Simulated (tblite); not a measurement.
## Run report: C2H10N2Si2, geometry relaxation (part 1 of 2)

The run: geometry relaxation of C2H10N2Si2. Method and program: GFN2-xTB geometry optimisation, gas phase (tblite 0.8.0).

It belongs to a series of runs on one base structure; here: H on Si replaced by N=CH2.

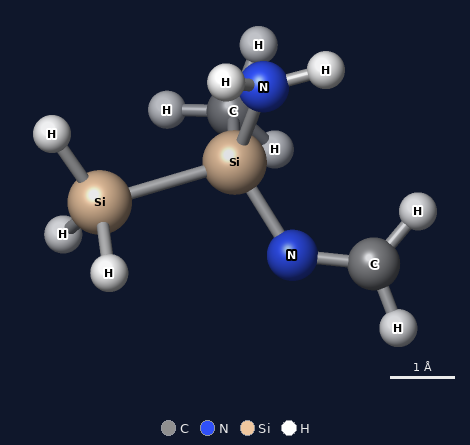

Fig. 1: The structure as given in the input (ball-and-stick view, seen at a tilt). Bond lengths as drawn: C–H 1.08 to 1.12 Å, C–N 1.29 Å, C–Si 1.90 Å, H–N 1.02 Å, H–Si 1.44 to 1.49 Å, N–Si 1.73 to 1.75 Å and Si–Si 2.27 Å.

Input
```
{"job": {"kind": "relax", "xc": "GFN2-xTB", "basis": "xTB"}, "charge": 0, "multiplicity": 1}
C      2.194500    -1.325500    -0.510200
N      0.955300    -1.056700    -0.736500
Si    -0.077900     0.015000     0.138800
C      0.346800     1.791800    -0.367900
N     -0.118900    -0.094700     1.884400
Si    -2.184200    -0.427500    -0.583900
H      2.776300    -0.878600     0.285100
H      2.674500    -2.037500    -1.174000
H      1.225700     1.744200    -1.038700
H     -0.525600     2.247500    -0.875300
H      0.612300     2.394900     0.539000
H     -0.937600    -0.548600     2.300300
H      0.764400    -0.129000     2.391900
H     -3.180100     0.002900     0.369400
H     -2.300000     0.215500    -1.900700
H     -2.233100    -1.904900    -0.733000
```

The first line tells a small driver script what to run in tblite; the rest is the geometry in Å.

Run on 1 CPU thread, shared host.

Command:
```bash
OMP_NUM_THREADS=1 python <driver script> task.json out
```

What the program printed
```
step      E/eV     max force
  0    -507.20171    2.843
  1    -507.29139    3.069
  2    -507.37553    0.483
  3    -507.40261    0.399
  4    -507.43552    0.438
  5    -507.45212    0.372
  6    -507.47701    0.427
  7    -507.49750    0.420
  8    -507.51595    0.311
  9    -507.52504    0.214
 10    -507.52964    0.191
 11    -507.53354    0.207
 12    -507.53733    0.187
 13    -507.54057    0.201
 14    -507.54331    0.141
 15    -507.54558    0.142
 16    -507.54759    0.141
 17    -507.54939    0.111
 18    -507.55083    0.098
 19    -507.55202    0.096
 20    -507.55312    0.111
 21    -507.55426    0.108
 22    -507.55558    0.103
 23    -507.55707    0.105
 24    -507.55861    0.132
 25    -507.56022    0.143
 26    -507.56217    0.164
 27    -507.56491    0.204
 28    -507.56862    0.192
 29    -507.57273    0.183
 30    -507.57657    0.163
 31    -507.57987    0.141
 32    -507.58372    0.190
 33    -507.58852    0.212
 34    -507.59183    0.342
 35    -507.59542    0.215
 36    -507.59862    0.172
 37    -507.60127    0.145
 38    -507.60527    0.242
 39    -507.60854    0.206
 40    -507.61104    0.131
 41    -507.61309    0.148
 42    -507.61589    0.162
 43    -507.61910    0.228
 44    -507.62270    0.243
 45    -507.62579    0.166
 46    -507.62841    0.123
 47    -507.63051    0.158
 48    -507.63471    0.153
 49    -507.63869    0.195
 50    -507.64181    0.149
 51    -507.64380    0.165
 52    -507.64431    0.257
 53    -507.64703    0.102
 54    -507.64849    0.124
 55    -507.64968    0.101
 56    -507.65052    0.084
 57    -507.65167    0.081
 58    -507.65313    0.096
 59    -507.65436    0.113
 60    -507.65513    0.066
 61    -507.65578    0.061
 62    -507.65644    0.065
 63    -507.65712    0.098
 64    -507.65773    0.122
 65    -507.65831    0.079
 66    -507.65902    0.070
 67    -507.66014    0.073
 68    -507.66160    0.068
 69    -507.66269    0.093
 70    -507.66325    0.069
 71    -507.66369    0.058
 72    -507.66419    0.055
 73    -507.66500    0.088
 74    -507.66580    0.095
 75    -507.66623    0.066
 76    -507.66646    0.028
 77    -507.66663    0.044
 78    -507.66683    0.059
 79    -507.66707    0.056
 80    -507.66733    0.039
 81    -507.66761    0.041
 82    -507.66799    0.054
 83    -507.66852    0.071
 84    -507.66907    0.072
 85    -507.66943    0.034
 86    -507.66959    0.031
 87    -507.66969    0.028
 88    -507.66984    0.033
 89    -507.67008    0.051
 90    -507.67037    0.036
 91    -507.67065    0.047
 92    -507.67092    0.050
 93    -507.67126    0.057
 94    -507.67165    0.056
 95    -507.67197    0.033
 96    -507.67214    0.021
 97    -507.67222    0.024
 98    -507.67228    0.025
 99    -507.67236    0.023
100    -507.67247    0.034
101    -507.67258    0.035
102    -507.67266    0.035
103    -507.67273    0.025
104    -507.67280    0.022
105    -507.67290    0.030
106    -507.67301    0.045
107    -507.67316    0.065
108    -507.67338    0.087
109    -507.67378    0.103
110    -507.67441    0.119
111    -507.67558    0.110
112    -507.67695    0.141
113    -507.67698    0.121
114    -507.67850    0.101
115    -507.67888    0.063
116    -507.67945    0.065
117    -507.68040    0.145
118    -507.68137    0.101
119    -507.68209    0.057
120    -507.68246    0.108
121    -507.68270    0.089
122    -507.68302    0.073
123    -507.68325    0.035
124    -507.68342    0.042
125    -507.68363    0.049
126    -507.68376    0.039
127    -507.68392    0.030
128    -507.68419    0.033
129    -507.68466    0.043
130    -507.68485    0.114
131    -507.68512    0.161
132    -507.68570    0.069
133    -507.68595    0.042
134    -507.68617    0.036
135    -507.68641    0.027
136    -507.68652    0.058
137    -507.68674    0.060
138    -507.68724    0.067
139    -507.68753    0.072
140    -507.68784    0.058
141    -507.68813    0.047
142    -507.68833    0.034
143    -507.68847    0.027
144    -507.68860    0.032
145    -507.68877    0.039
146    -507.68897    0.044
147    -507.68916    0.052
148    -507.68929    0.026
149    -507.68938    0.022
150    -507.68944    0.017
151    -507.68949    0.015
152    -507.68955    0.020
153    -507.68965    0.031
154    -507.68976    0.033
155    -507.68985    0.022
156    -507.68991    0.014
157    -507.68995    0.015
158    -507.69000    0.016
159    -507.69006    0.020
160    -507.69012    0.018
161    -507.69016    0.016
162    -507.69019    0.014
163    -507.69022    0.016
164    -507.69024    0.011
165    -507.69027    0.009
```

Trajectory as extended XYZ (Å, eV, eV/Å), 14 of the 166 frames kept, from step=0 to step=165
```
16
Properties=species:S:1:pos:R:3:forces:R:3 step=0 energy=-507.20171
C     2.1945   -1.3255   -0.5102   -2.4940   0.2970  -0.7760
N     0.9553   -1.0567   -0.7365    2.7420  -0.6190   0.4260
Si   -0.0779    0.0150    0.1388   -0.7440   0.2100   0.7200
C     0.3468    1.7918   -0.3679    0.4930   0.4880   0.3430
N    -0.1189   -0.0947    1.8844    0.0290   0.0120  -0.3760
Si   -2.1842   -0.4275   -0.5839    0.5660  -0.7210  -0.4110
H     2.7763   -0.8786    0.2851    0.1840  -0.0380   0.1560
H     2.6745   -2.0375   -1.1740    0.1320   0.0420   0.0980
H     1.2257    1.7442   -1.0387   -0.6200   0.4630   0.2860
H    -0.5256    2.2475   -0.8753    0.8260  -0.1120   0.2830
H     0.6123    2.3949    0.5390   -0.2430  -0.3830  -1.0010
H    -0.9376   -0.5486    2.3003    1.0510   0.2300   0.0290
H     0.7644   -0.1290    2.3919   -0.7800  -0.2100   0.1070
H    -3.1801    0.0029    0.3694   -0.4060   0.0940   0.0490
H    -2.3000    0.2155   -1.9007   -0.3570  -0.0990   0.1330
H    -2.2331   -1.9049   -0.7330   -0.3800   0.3470  -0.0670
16
Properties=species:S:1:pos:R:3:forces:R:3 step=13 energy=-507.54057
C     2.2033   -1.3324   -0.5007   -0.0480   0.0350   0.0200
N     1.0073   -1.0266   -0.6771    0.0830   0.0140  -0.0110
Si   -0.0905    0.0494    0.1633   -0.1120  -0.1260  -0.1100
C     0.3950    1.8222   -0.3565    0.0210   0.0190   0.0420
N    -0.0940   -0.0546    1.8986   -0.0050   0.0400  -0.0580
Si   -2.1801   -0.5132   -0.6216   -0.0900   0.0660   0.0260
H     2.8336   -0.9454    0.3088    0.0430  -0.0640   0.0290
H     2.6944   -2.0283   -1.1830   -0.0660   0.0530   0.0340
H     1.2407    1.8425   -1.0355    0.0190  -0.0610  -0.0370
H    -0.4397    2.2990   -0.8597   -0.0010   0.0460  -0.0080
H     0.6517    2.4315    0.5017    0.0070   0.0500   0.0870
H    -0.8330   -0.5703    2.3474    0.0690   0.0000   0.0220
H     0.7609   -0.1354    2.4258   -0.0020   0.0200  -0.0230
H    -3.2432   -0.0347    0.2800    0.0590  -0.0560  -0.0110
H    -2.4756    0.1506   -1.8979    0.0160  -0.0620   0.0040
H    -2.4382   -1.9453   -0.8051    0.0070   0.0250  -0.0060
16
Properties=species:S:1:pos:R:3:forces:R:3 step=25 energy=-507.56022
C     2.2011   -1.3332   -0.4818    0.0020   0.0160   0.0420
N     1.0275   -0.9706   -0.6863   -0.0860  -0.0590  -0.0980
Si   -0.1293    0.0516    0.1340    0.0670   0.0680  -0.0080
C     0.3977    1.8303   -0.3422    0.0170   0.0210   0.0000
N    -0.1015   -0.0177    1.8745    0.0210  -0.0230  -0.0320
Si   -2.2219   -0.5258   -0.6379    0.0750  -0.0460  -0.0050
H     2.8160   -1.0313    0.3742   -0.0050  -0.0360   0.0810
H     2.6966   -2.0014   -1.1872   -0.0530   0.0540  -0.0200
H     1.2503    1.8202   -1.0153   -0.0130   0.0040  -0.0020
H    -0.4037    2.3673   -0.8418   -0.0030  -0.0450   0.0220
H     0.6751    2.4053    0.5363    0.0000  -0.0180   0.0050
H    -0.7713   -0.5903    2.3622    0.0220   0.0010  -0.0320
H     0.7893   -0.0665    2.3452   -0.0210   0.0400   0.0150
H    -3.2566   -0.0694    0.2995   -0.0180  -0.0030  -0.0350
H    -2.5165    0.1050   -1.9305   -0.0210  -0.0150   0.0540
H    -2.4604   -1.9645   -0.8144    0.0160   0.0420   0.0120
16
Properties=species:S:1:pos:R:3:forces:R:3 step=38 energy=-507.60527
C     2.1127   -1.3677   -0.4576   -0.0540   0.0140  -0.0450
N     1.0242   -0.8726   -0.8137    0.0450   0.0420   0.0120
Si   -0.1452    0.0828    0.0678    0.0830  -0.0520  -0.0050
C     0.4388    1.8571   -0.3221   -0.0240   0.0100  -0.0140
N    -0.0691    0.0250    1.8039   -0.0110   0.0270  -0.0300
Si   -2.2346   -0.5767   -0.6489    0.1030   0.1800   0.1250
H     2.5021   -1.3403    0.5675    0.0110  -0.0720   0.0010
H     2.7475   -1.8617   -1.1911   -0.0230  -0.0190   0.0240
H     1.2776    1.8665   -1.0108   -0.0310  -0.0060  -0.0130
H    -0.3573    2.4466   -0.7584   -0.0460   0.0600  -0.0490
H     0.7473    2.3495    0.5942    0.0190   0.0480  -0.0090
H    -0.5965   -0.6638    2.3098   -0.0100  -0.0820   0.0730
H     0.8092    0.2047    2.2664   -0.0580  -0.0060   0.0160
H    -3.2780   -0.1426    0.2896    0.0150  -0.0310   0.0070
H    -2.6019    0.0253   -1.9292    0.0030  -0.0020  -0.0710
H    -2.3844   -2.0232   -0.7788   -0.0210  -0.1130  -0.0230
16
Properties=species:S:1:pos:R:3:forces:R:3 step=51 energy=-507.64380
C     2.0612   -1.4441   -0.4615   -0.0790  -0.0460   0.0310
N     1.1241   -0.7059   -0.8300    0.1150  -0.1170   0.0210
Si   -0.0910    0.1496    0.0765    0.0330  -0.0540  -0.0070
C     0.4209    1.9377   -0.3447   -0.0810  -0.0190   0.0380
N    -0.0726   -0.0110    1.8046   -0.0500   0.0410   0.0470
Si   -2.1617   -0.5678   -0.6227   -0.0330  -0.0530  -0.0550
H     2.2487   -1.7300    0.5821    0.0240   0.0090  -0.0350
H     2.7528   -1.8611   -1.1904   -0.0350   0.0190  -0.0300
H     1.2073    1.9347   -1.0950   -0.0350   0.0660   0.1000
H    -0.4146    2.5025   -0.7429   -0.0230   0.0120  -0.0060
H     0.7728    2.4598    0.5395    0.0610   0.0150  -0.0530
H    -0.4739   -0.8118    2.2672    0.0450   0.0760  -0.0760
H     0.6733    0.3800    2.3561    0.0160  -0.0040   0.0140
H    -3.2232   -0.1868    0.3153    0.0030   0.0230   0.0160
H    -2.5539   -0.0090   -1.9188    0.0080   0.0060  -0.0020
H    -2.2777   -2.0279   -0.7466    0.0300   0.0260  -0.0040
16
Properties=species:S:1:pos:R:3:forces:R:3 step=63 energy=-507.65712
C     2.0645   -1.4958   -0.4626   -0.0440   0.0200   0.0090
N     1.1416   -0.7252   -0.7992    0.0850  -0.0370   0.0330
Si   -0.0678    0.1540    0.0877   -0.0150   0.0170  -0.0380
C     0.3937    1.9542   -0.3364   -0.0120   0.0010   0.0040
N    -0.1051    0.0391    1.8214    0.0450  -0.0150   0.0160
Si   -2.1350   -0.5633   -0.6310   -0.0170   0.0060   0.0140
H     2.2806   -1.7986    0.5716   -0.0060   0.0120  -0.0640
H     2.7243   -1.9121   -1.2222   -0.0380  -0.0150   0.0200
H     1.1656    1.9774   -1.0994   -0.0210   0.0360   0.0260
H    -0.4655    2.4959   -0.7181   -0.0030  -0.0140   0.0010
H     0.7560    2.4952    0.5324    0.0170  -0.0330  -0.0050
H    -0.4606   -0.8067    2.2371   -0.0040   0.0210   0.0440
H     0.6599    0.3949    2.3740   -0.0150   0.0190  -0.0100
H    -3.1895   -0.1759    0.3157    0.0160  -0.0060  -0.0270
H    -2.5259   -0.0032   -1.9256    0.0050   0.0130  -0.0150
H    -2.2445   -2.0207   -0.7568    0.0080  -0.0270  -0.0060
16
Properties=species:S:1:pos:R:3:forces:R:3 step=76 energy=-507.66646
C     2.0383   -1.5684   -0.4770   -0.0220   0.0110  -0.0020
N     1.1808   -0.7184   -0.7929   -0.0140   0.0070   0.0040
Si   -0.0357    0.1607    0.0823    0.0000  -0.0030   0.0260
C     0.3618    1.9800   -0.3128    0.0110  -0.0070   0.0140
N    -0.0748    0.0744    1.8164    0.0040   0.0110   0.0220
Si   -2.0915   -0.5760   -0.6553    0.0050  -0.0140  -0.0120
H     2.2205   -1.9249    0.5442   -0.0060   0.0110   0.0000
H     2.6726   -2.0073   -1.2449   -0.0140   0.0050  -0.0060
H     1.0989    2.0610   -1.1040   -0.0220   0.0070  -0.0150
H    -0.5315    2.5083   -0.6300    0.0170  -0.0120  -0.0140
H     0.7483    2.4957    0.5600    0.0240   0.0080   0.0080
H    -0.4115   -0.7520    2.2818    0.0020  -0.0050  -0.0050
H     0.6368    0.5209    2.3730   -0.0020   0.0000  -0.0100
H    -3.1585   -0.1974    0.2780   -0.0030  -0.0110   0.0070
H    -2.4852   -0.0115   -1.9486    0.0240  -0.0090  -0.0060
H    -2.1769   -2.0362   -0.7817   -0.0030   0.0030  -0.0100
```

The GFN2-xTB geometry optimisation behind this (16 atoms in its input) took 2 s of wall time on one thread of Arm Neoverse N1, with a peak memory of 0.18 GiB. The machine was shared with other jobs, which can slow a run.
